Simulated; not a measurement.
**C2H5AlFNOS: molecular dynamics**

The plan is to follow the molecule's vibrations and see whether its bonds hold. The start is relaxed first. Runs: 213 steps of 0.25 fs at constant energy, with velocities drawn for 1000 K; 250 steps of 1 fs at constant energy, with velocities drawn for 1000 K. SMILES of the start: FCN=C(S)[O][AlH2].

Method: RKS PBE0-D4/STO-3G.

## Step 1: The structure to begin with

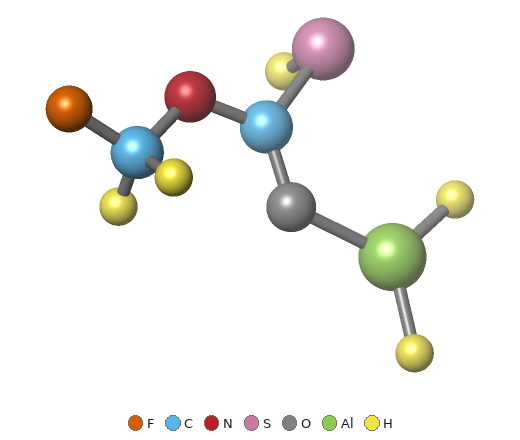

Start, viewed from a chosen angle; fluorine orange, carbon blue, nitrogen red, sulfur pink, oxygen grey, aluminium green, hydrogen yellow.

As a file:

```xyz
12

F    -2.5712   -1.8143   -1.6010
C    -1.3740   -1.3059   -1.2534
N    -1.5284   -0.4483   -0.0915
C    -0.4115    0.1436    0.4867
S    -0.7969    1.1480    1.9151
O     0.8060   -0.0286   -0.0253
Al    2.4090    0.7155    0.6439
H    -0.6744   -2.1520   -1.0312
H    -0.9388   -0.7066   -2.0564
H    -0.9677    2.3091    1.1669
H     2.3290    1.6736    1.9368
H     3.7958    0.4107   -0.0566
```

## Step 2: Relaxing the start

Contents of input.yaml:

```yaml
crystal:
  periodic: [false, false, false]
  atoms:
    - { symbol: F, position_ang: [-2.5712, -1.8143, -1.601] }
    - { symbol: C, position_ang: [-1.374, -1.3059, -1.2534] }
    - { symbol: "N", position_ang: [-1.5284, -0.4483, -0.0915] }
    - { symbol: C, position_ang: [-0.4115, 0.1436, 0.4867] }
    - { symbol: S, position_ang: [-0.7969, 1.148, 1.9151] }
    - { symbol: O, position_ang: [0.806, -0.0286, -0.0253] }
    - { symbol: Al, position_ang: [2.409, 0.7155, 0.6439] }
    - { symbol: H, position_ang: [-0.6744, -2.152, -1.0312] }
    - { symbol: H, position_ang: [-0.9388, -0.7066, -2.0564] }
    - { symbol: H, position_ang: [-0.9677, 2.3091, 1.1669] }
    - { symbol: H, position_ang: [2.329, 1.6736, 1.9368] }
    - { symbol: H, position_ang: [3.7958, 0.4107, -0.0566] }
basis:
  gaussian: { orbitals: STO-3G }
hamiltonian:
  xc: pbe0
  dispersion: d4
relax:
  f_tol: 0.02
  max_steps: 40
scf:
  lower_state_search: "off"
```

Command:

```bash
$ dft run input.yaml --threads 1 --pin off --max-ram 2048MiB --backend cpu --events-out ev --progress --plain --runs-dir out
```

The program printed, shortened:

```text
Warning: RAYON_NUM_THREADS=1 ignored (pool sized by the plan → 1); use --threads N
[...]
Functional definition: PBE0
[...]
690 factors; integrals over basis functions are off by at most 1.1e-5 eV
[...]
mean field -25513.30932324 eV, -937.5968240869 hartree, gradient 6.6e-6 eV, S^2 0.000000; 0 other end points of the search recorded, 0 dependent functions left out
[...]
reference -25513.30934134 eV, -937.5968247519 hartree; 35, 35 occupied and 13, 13 virtual orbitals, 690 factors
relax step   1: F+E_penalty+E_count = -25513.56326379 eV  Δ(F+E_penalty+E_count) = +0.000e0 eV  max|allowed force component| = 4.777e0 eV/Å  Δτ_max = 0.0000 Å  (15 SCF iters, accepted)
[...]
relax step   6: F+E_penalty+E_count = -25514.69838966 eV  Δ(F+E_penalty+E_count) = +1.270e-2 eV  max|allowed force component| = 9.353e-1 eV/Å  Δτ_max = 0.1714 Å  (19 SCF iters, rejected (line search))
[...]
relax step  11: F+E_penalty+E_count = -25514.83799394 eV  Δ(F+E_penalty+E_count) = -9.021e-2 eV  max|allowed force component| = 3.305e-1 eV/Å  Δτ_max = 0.2000 Å  (25 SCF iters, accepted)
[...]
relax step  16: F+E_penalty+E_count = -25514.95681047 eV  Δ(F+E_penalty+E_count) = -3.248e-2 eV  max|allowed force component| = 2.331e-1 eV/Å  Δτ_max = 0.1000 Å  (19 SCF iters, accepted)
[...]
relax step  21: F+E_penalty+E_count = -25514.96441339 eV  Δ(F+E_penalty+E_count) = -5.167e-4 eV  max|allowed force component| = 7.761e-2 eV/Å  Δτ_max = 0.0522 Å  (20 SCF iters, accepted)
relax step  22: F+E_penalty+E_count = -25514.96472627 eV  Δ(F+E_penalty+E_count) = -3.129e-4 eV  max|allowed force component| = 6.515e-2 eV/Å  Δτ_max = 0.0126 Å  (14 SCF iters, accepted)
```

## Step 3: The output, continued: start relaxed

Output, continued:

```text
relax step  23: F+E_penalty+E_count = -25514.96570747 eV  Δ(F+E_penalty+E_count) = -9.812e-4 eV  max|allowed force component| = 7.354e-2 eV/Å  Δτ_max = 0.0856 Å  (20 SCF iters, accepted)
relax step  24: F+E_penalty+E_count = -25514.96617635 eV  Δ(F+E_penalty+E_count) = -4.689e-4 eV  max|allowed force component| = 8.294e-2 eV/Å  Δτ_max = 0.0580 Å  (20 SCF iters, accepted)
relax step  25: F+E_penalty+E_count = -25514.96670659 eV  Δ(F+E_penalty+E_count) = -5.302e-4 eV  max|allowed force component| = 8.837e-2 eV/Å  Δτ_max = 0.0553 Å  (20 SCF iters, accepted)
relax step  26: F+E_penalty+E_count = -25514.96689189 eV  Δ(F+E_penalty+E_count) = -1.853e-4 eV  max|allowed force component| = 1.071e-1 eV/Å  Δτ_max = 0.0919 Å  (20 SCF iters, accepted)
relax step  27: F+E_penalty+E_count = -25514.96696033 eV  Δ(F+E_penalty+E_count) = -6.844e-5 eV  max|allowed force component| = 9.969e-2 eV/Å  Δτ_max = 0.0497 Å  (20 SCF iters, accepted)
relax step  28: F+E_penalty+E_count = -25514.96772793 eV  Δ(F+E_penalty+E_count) = -7.676e-4 eV  max|allowed force component| = 6.699e-2 eV/Å  Δτ_max = 0.0122 Å  (20 SCF iters, accepted)
relax step  29: F+E_penalty+E_count = -25514.96735303 eV  Δ(F+E_penalty+E_count) = +3.749e-4 eV  max|allowed force component| = 9.201e-2 eV/Å  Δτ_max = 0.0238 Å  (20 SCF iters, rejected (line search))
[...]
these checks for a lower state are left out or cut short: stability, starts, cluster_reference, orbital_swaps, neighbouring_geometries, increment
692 factors; integrals over basis functions are off by at most 1.8e-5 eV
mean field -25514.70495767 eV, -937.6481127062 hartree, gradient 2.7e-6 eV, S^2 0.000000; 0 other end points of the search recorded, 0 dependent functions left out
the calculation of the forces begins
reference -25514.70497574 eV, -937.6481133702 hartree; 35, 35 occupied and 13, 13 virtual orbitals, 692 factors
relax step  30: F+E_penalty+E_count = -25514.96816599 eV  Δ(F+E_penalty+E_count) = -4.381e-4 eV  max|allowed force component| = 3.028e-2 eV/Å  Δτ_max = 0.0115 Å  (21 SCF iters, accepted)
these checks for a lower state are left out or cut short: stability, starts, cluster_reference, orbital_swaps, neighbouring_geometries, increment
692 factors; integrals over basis functions are off by at most 2.0e-5 eV
mean field evaluation 224: about -25514.7046 eV, gradient 2.4e-1 eV
mean field -25514.70490695 eV, -937.6481108424 hartree, gradient 2.6e-6 eV, S^2 0.000000; 0 other end points of the search recorded, 0 dependent functions left out
the calculation of the forces begins
reference -25514.70492502 eV, -937.6481115063 hartree; 35, 35 occupied and 13, 13 virtual orbitals, 692 factors
relax step  31: F+E_penalty+E_count = -25514.96835876 eV  Δ(F+E_penalty+E_count) = -1.928e-4 eV  max|allowed force component| = 2.294e-2 eV/Å  Δτ_max = 0.0299 Å  (20 SCF iters, accepted)
these checks for a lower state are left out or cut short: stability, starts, cluster_reference, orbital_swaps, neighbouring_geometries, increment
692 factors; integrals over basis functions are off by at most 2.1e-5 eV
mean field -25514.70496504 eV, -937.6481129769 hartree, gradient 2.8e-6 eV, S^2 0.000000; 0 other end points of the search recorded, 0 dependent functions left out
the calculation of the forces begins
reference -25514.70498311 eV, -937.6481136411 hartree; 35, 35 occupied and 13, 13 virtual orbitals, 692 factors
relax step  32: F+E_penalty+E_count = -25514.96845174 eV  Δ(F+E_penalty+E_count) = -9.298e-5 eV  max|allowed force component| = 1.957e-2 eV/Å  Δτ_max = 0.0194 Å  (20 SCF iters, accepted)
these checks for a lower state are left out or cut short: stability, starts, cluster_reference, orbital_swaps, neighbouring_geometries, increment
692 factors; integrals over basis functions are off by at most 2.4e-5 eV
mean field -25514.70497913 eV, -937.6481134947 hartree, gradient 2.6e-6 eV, S^2 0.000000; 0 other end points of the search recorded, 0 dependent functions left out
the calculation of the forces begins
reference -25514.70499722 eV, -937.6481141596 hartree; 35, 35 occupied and 13, 13 virtual orbitals, 692 factors
relax step  33: F+E_penalty+E_count = -25514.96854887 eV  Δ(F+E_penalty+E_count) = -9.713e-5 eV  max|allowed force component| = 3.266e-2 eV/Å  Δτ_max = 0.0529 Å  (20 SCF iters, accepted)
these checks for a lower state are left out or cut short: stability, starts, cluster_reference, orbital_swaps, neighbouring_geometries, increment
692 factors; integrals over basis functions are off by at most 2.5e-5 eV
mean field -25514.70493364 eV, -937.6481118229 hartree, gradient 2.7e-6 eV, S^2 0.000000; 0 other end points of the search recorded, 0 dependent functions left out
the calculation of the forces begins
reference -25514.70495172 eV, -937.6481124875 hartree; 35, 35 occupied and 13, 13 virtual orbitals, 692 factors
relax step  34: F+E_penalty+E_count = -25514.96857795 eV  Δ(F+E_penalty+E_count) = -2.908e-5 eV  max|allowed force component| = 2.442e-2 eV/Å  Δτ_max = 0.0188 Å  (20 SCF iters, accepted)
these checks for a lower state are left out or cut short: stability, starts, cluster_reference, orbital_swaps, neighbouring_geometries, increment
692 factors; integrals over basis functions are off by at most 2.5e-5 eV
mean field -25514.70495395 eV, -937.6481125695 hartree, gradient 2.9e-6 eV, S^2 0.000000; 0 other end points of the search recorded, 0 dependent functions left out
the calculation of the forces begins
reference -25514.70497203 eV, -937.6481132341 hartree; 35, 35 occupied and 13, 13 virtual orbitals, 692 factors
relax step  35: F+E_penalty+E_count = -25514.96861746 eV  Δ(F+E_penalty+E_count) = -3.951e-5 eV  max|allowed force component| = 2.283e-2 eV/Å  Δτ_max = 0.0073 Å  (13 SCF iters, accepted)
these checks for a lower state are left out or cut short: stability, starts, cluster_reference, orbital_swaps, neighbouring_geometries, increment
692 factors; integrals over basis functions are off by at most 2.5e-5 eV
mean field evaluation 256: about -25514.7374 eV, gradient 3.9e-1 eV
mean field -25514.70501876 eV, -937.6481149511 hartree, gradient 4.7e-6 eV, S^2 0.000000; 0 other end points of the search recorded, 0 dependent functions left out
the calculation of the forces begins
reference -25514.70503685 eV, -937.6481156161 hartree; 35, 35 occupied and 13, 13 virtual orbitals, 692 factors
relax step  36: F+E_penalty+E_count = -25514.96864337 eV  Δ(F+E_penalty+E_count) = -2.591e-5 eV  max|allowed force component| = 1.817e-2 eV/Å  Δτ_max = 0.0088 Å  (13 SCF iters, accepted)
Total energy: -25514.96866146 eV, -937.6578036419 hartree
Atom 0 at    -2.367160    -1.466180    -1.814360 Å, force    -0.012336    -0.003951    -0.003595 eV/Å
Atom 1 at    -1.165344    -1.071853    -1.231003 Å, force     0.003941     0.017613     0.002217 eV/Å
Atom 2 at    -1.466001    -0.072999    -0.125318 Å, force     0.001972     0.000082     0.004792 eV/Å
Atom 3 at    -0.376905     0.241471     0.547133 Å, force     0.002154    -0.018170     0.005096 eV/Å
Atom 4 at    -0.539395     1.386284     1.924731 Å, force    -0.007019     0.003924    -0.006766 eV/Å
Atom 5 at     0.863615    -0.315972     0.326755 Å, force    -0.011115     0.000163    -0.004925 eV/Å
Atom 6 at     2.323869     0.559352     0.476109 Å, force     0.001774     0.008844    -0.000639 eV/Å
Atom 7 at    -0.621136    -1.960049    -0.819191 Å, force     0.004451    -0.009104     0.006297 eV/Å
Atom 8 at    -0.500912    -0.601506    -2.001756 Å, force     0.008596     0.002514    -0.006467 eV/Å
Atom 9 at    -1.875248     1.521123     1.744871 Å, force     0.003802     0.003519     0.003663 eV/Å
Atom 10 at     2.279728     2.027698     0.743311 Å, force    -0.002194    -0.001492     0.000500 eV/Å
Atom 11 at     3.521788    -0.302569     0.262718 Å, force     0.005974    -0.003940    -0.000174 eV/Å
Dipole moment:     0.640965     0.181526     0.145572 e Å
Checks for a lower state left out: stability, starts, cluster_reference, orbital_swaps, neighbouring_geometries, increment
```

Run time: 2.4 min. Hardware: 1 thread of Arm Neoverse V1, shared host; peak memory 0.2 GiB.

The steps of the relaxation, one in 2:

| step | energy from step 1 (eV) | largest force component (eV/Å) |
| --- | --- | --- |
| 1 | 0.0000 | 4.7772 |
| 3 | -1.1015 | 0.5134 |
| 5 | -1.1478 | 0.2516 |
| 7 | -1.1590 | 0.0728 |
| 9 | -1.1799 | 0.4642 |
| 11 | -1.2747 | 0.3305 |
| 13 | -1.3482 | 0.7575 |
| 15x | -1.3461 | 0.6336 |
| 17x | -1.3612 | 0.7499 |
| 19 | -1.4003 | 0.0153 |
| 21 | -1.4011 | 0.0776 |
| 23 | -1.4024 | 0.0735 |
| 25 | -1.4034 | 0.0884 |
| 27 | -1.4037 | 0.0997 |
| 29x | -1.4041 | 0.0920 |
| 31 | -1.4051 | 0.0229 |
| 33 | -1.4053 | 0.0327 |
| 35 | -1.4054 | 0.0228 |
| 36 | -1.4054 | 0.0182 |

Step 1 is the start. 4 steps were tried and not accepted (marked x).

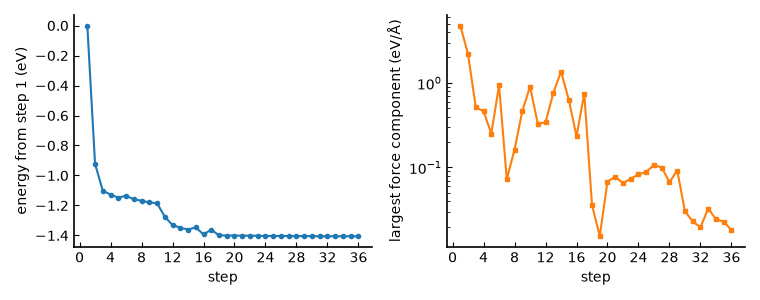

How energy and force went from step to step.

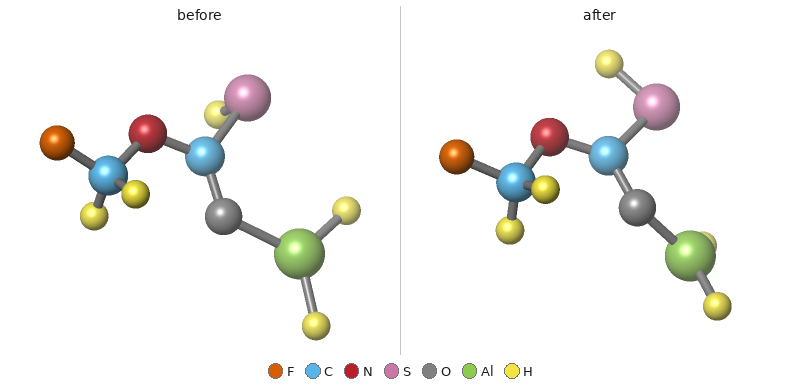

The structure before (left) and after (right), drawn at the same scale.

After: Bond lengths: F1–C2 1.393 Å, C2–N3 1.520 Å, N3–C4 1.318 Å, C4–S5 1.799 Å, C4–O6 1.378 Å, O6–Al7 1.709 Å, C2–H8 1.120 Å, C2–H9 1.121 Å, S5–H10 1.355 Å, Al7–H11 1.493 Å, Al7–H12 1.491 Å. Angles (14 of 15 angles, heavy atoms first): F1–C2–N3 108.7°, C2–N3–C4 111.4°, N3–C4–S5 117.9°, N3–C4–O6 124.5°, S5–C4–O6 117.5°, C4–O6–Al7 123.2°, F1–C2–H8 110.4°, F1–C2–H9 110.0°, N3–C2–H8 110.5°, N3–C2–H9 110.0°, C4–S5–H10 92.9°, O6–Al7–H11 119.6°, O6–Al7–H12 112.2°, H8–C2–H9 107.3°.

## Step 4: Run 1

213 steps of 0.25 fs at constant energy, with velocities drawn for 1000 K, from the relaxed start.

Contents of input.yaml:

```yaml
crystal:
  periodic: [false, false, false]
  atoms:
    - { symbol: F, position_ang: [-2.36716, -1.46618, -1.81436] }
    - { symbol: C, position_ang: [-1.165344, -1.071853, -1.231003] }
    - { symbol: "N", position_ang: [-1.466001, -0.072999, -0.125318] }
    - { symbol: C, position_ang: [-0.376905, 0.241471, 0.547133] }
    - { symbol: S, position_ang: [-0.539395, 1.386284, 1.924731] }
    - { symbol: O, position_ang: [0.863615, -0.315972, 0.326755] }
    - { symbol: Al, position_ang: [2.323869, 0.559352, 0.476109] }
    - { symbol: H, position_ang: [-0.621136, -1.960049, -0.819191] }
    - { symbol: H, position_ang: [-0.500912, -0.601506, -2.001756] }
    - { symbol: H, position_ang: [-1.875248, 1.521123, 1.744871] }
    - { symbol: H, position_ang: [2.279728, 2.027698, 0.743311] }
    - { symbol: H, position_ang: [3.521788, -0.302569, 0.262718] }
basis:
  gaussian: { orbitals: STO-3G }
hamiltonian:
  xc: pbe0
  dispersion: d4
md:
  timestep: 0.25
  n_steps: 213
  ensemble: nve
  temperature: 1000.0
  initial_velocities: maxwell_boltzmann
  seed: 337623
scf:
  lower_state_search: "off"
```

Command:

```bash
$ dft run input.yaml --threads 1 --pin off --max-ram 2048MiB --backend cpu --events-out ev --progress --plain --runs-dir out
```

The program printed, shortened:

```text
Warning: RAYON_NUM_THREADS=1 ignored (pool sized by the plan → 1); use --threads N
[...]
Functional definition: PBE0
[...]
695 factors; integrals over basis functions are off by at most 1.5e-5 eV
[...]
mean field -25514.70504147 eV, -937.6481157857 hartree, gradient 3.6e-6 eV, S^2 0.000000; 0 other end points of the search recorded, 0 dependent functions left out
[...]
reference -25514.70505936 eV, -937.6481164431 hartree; 35, 35 occupied and 13, 13 virtual orbitals, 695 factors
md step     0: t =     0.00 fs  T =  1000.0 K  F+E_penalty+E_count = -25514.96866610 eV  E_kin = 1.292600 eV  conserved = -25513.67606611 eV  (14 SCF iters)
[...]
md step    26: t =     6.50 fs  T =   644.1 K  F+E_penalty+E_count = -25514.50821127 eV  E_kin = 0.832529 eV  conserved = -25513.67568218 eV  (22 SCF iters)
[...]
md step    52: t =    13.00 fs  T =   488.3 K  F+E_penalty+E_count = -25514.30640095 eV  E_kin = 0.631214 eV  conserved = -25513.67518657 eV  (22 SCF iters)
[...]
md step    78: t =    19.50 fs  T =   534.9 K  F+E_penalty+E_count = -25514.36657059 eV  E_kin = 0.691351 eV  conserved = -25513.67521982 eV  (22 SCF iters)
[...]
md step   102: t =    25.50 fs  T =   425.5 K  F+E_penalty+E_count = -25514.22514888 eV  E_kin = 0.549964 eV  conserved = -25513.67518439 eV  (14 SCF iters)
md step   103: t =    25.75 fs  T =   444.1 K  F+E_penalty+E_count = -25514.24935436 eV  E_kin = 0.574070 eV  conserved = -25513.67528392 eV  (21 SCF iters)
```

## Step 5: The log goes on: dynamics from the start

Output, continued, shortened:

```text
md step   104: t =    26.00 fs  T =   463.2 K  F+E_penalty+E_count = -25514.27412050 eV  E_kin = 0.598741 eV  conserved = -25513.67537967 eV  (21 SCF iters)
[...]
md step   131: t =    32.75 fs  T =   560.7 K  F+E_penalty+E_count = -25514.40022489 eV  E_kin = 0.724780 eV  conserved = -25513.67544519 eV  (22 SCF iters)
[...]
md step   158: t =    39.50 fs  T =   454.6 K  F+E_penalty+E_count = -25514.26298904 eV  E_kin = 0.587606 eV  conserved = -25513.67538337 eV  (22 SCF iters)
[...]
md step   185: t =    46.25 fs  T =   476.8 K  F+E_penalty+E_count = -25514.29180635 eV  E_kin = 0.616372 eV  conserved = -25513.67543473 eV  (22 SCF iters)
[...]
md step   212: t =    53.00 fs  T =   606.0 K  F+E_penalty+E_count = -25514.45863916 eV  E_kin = 0.783340 eV  conserved = -25513.67529932 eV  (22 SCF iters)
[...]
Atom 4 at    -0.352666     1.339526     1.951560 Å, force     0.316524    -2.977759     0.784285 eV/Å
Atom 5 at     0.824592    -0.281463     0.063904 Å, force    -1.292043     0.243177     0.045889 eV/Å
Atom 6 at     2.164522     0.618509     0.670940 Å, force     0.290806     0.760771     0.386965 eV/Å
Atom 7 at    -0.443584    -1.783573    -0.914718 Å, force    -1.057530     0.457311    -0.041839 eV/Å
Atom 8 at    -0.758730    -0.389948    -2.060636 Å, force    -0.380182    -0.781902     0.844683 eV/Å
Atom 9 at    -0.162810     2.510897     1.435187 Å, force     0.164271     2.008037    -1.507441 eV/Å
Atom 10 at     2.253280     2.123269     0.596453 Å, force    -0.121062    -0.322112    -0.093806 eV/Å
Atom 11 at     3.390360    -0.216375     0.864169 Å, force    -0.158399    -0.097320     0.153186 eV/Å
Dipole moment:     0.601619     0.238703     0.085347 e Å
Checks for a lower state left out: stability, starts, cluster_reference, orbital_swaps, neighbouring_geometries, increment
```

It took 9.6 min on 1 thread of Arm Neoverse V1, shared host; peak memory 0.12 GiB.

## Step 6: Frames and traces

The trajectory, every 16 steps (energies from step 0):

| time (fs) | T (K) | potential energy change (meV/atom) | total energy change (meV/atom) |
| --- | --- | --- | --- |
| 0.0 | 1000 | 0.0 | 0.00 |
| 4.0 | 627 | 40.3 | 0.09 |
| 8.0 | 530 | 50.7 | 0.09 |
| 12.0 | 529 | 50.8 | 0.05 |
| 16.0 | 529 | 50.8 | 0.05 |
| 20.0 | 555 | 48.0 | 0.06 |
| 24.0 | 382 | 66.6 | 0.10 |
| 28.0 | 537 | 49.9 | 0.05 |
| 32.0 | 551 | 48.4 | 0.06 |
| 36.0 | 493 | 54.6 | 0.06 |
| 40.0 | 458 | 58.5 | 0.04 |
| 44.0 | 334 | 71.9 | 0.08 |
| 48.0 | 537 | 49.9 | 0.06 |
| 52.0 | 664 | 36.3 | 0.03 |
| 53.2 | 589 | 44.3 | 0.07 |

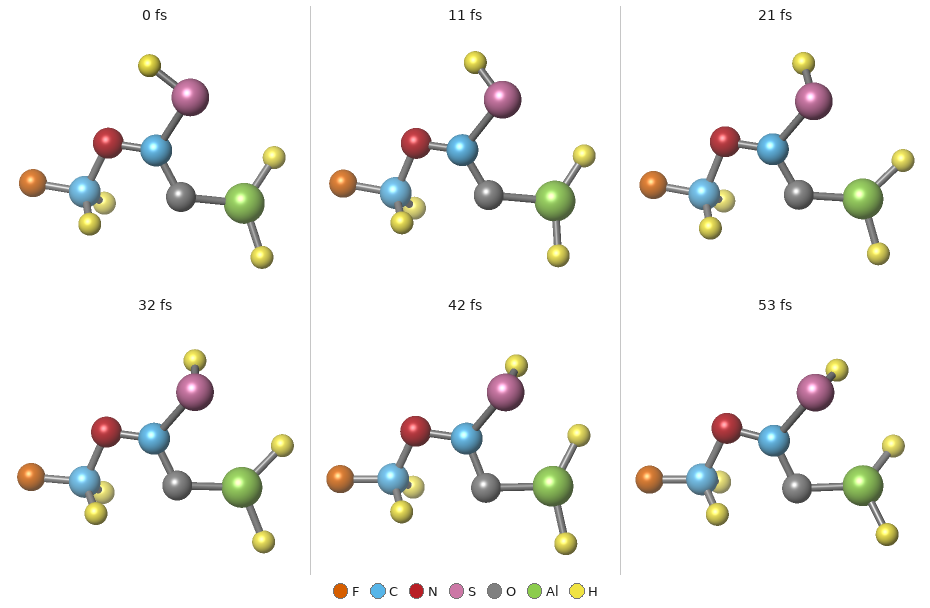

Six frames of the run, seen from a free direction. Sticks join atoms within a bonding distance in each frame.

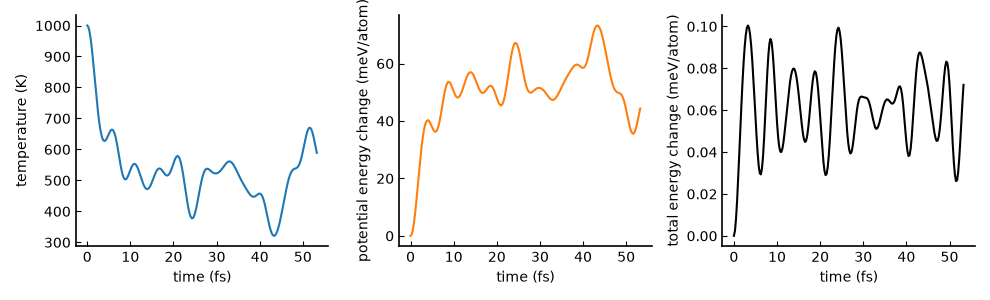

Time series of the run, each on its own scale.

[end of part 1 of 2]
